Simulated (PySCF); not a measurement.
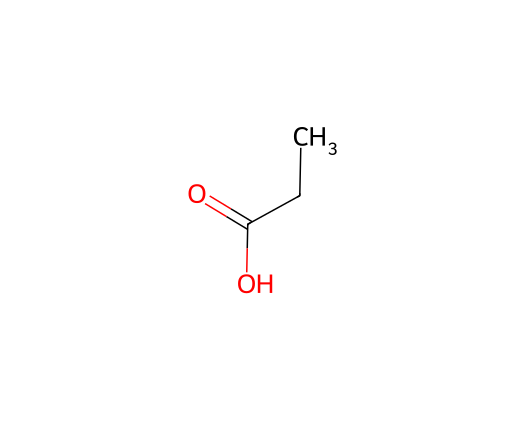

Figure drawn from computed geometries.

A structural formula.

### Write the SMILES.

CCC(=O)O

### Give the formula, hydrogens included.

C3H6O2.

Time and hardware: the PBE0-D3(BJ)/def2-SVP geometry optimisation behind this (11 atoms in its input) needed 23 s of wall time on one thread (processor not recorded).
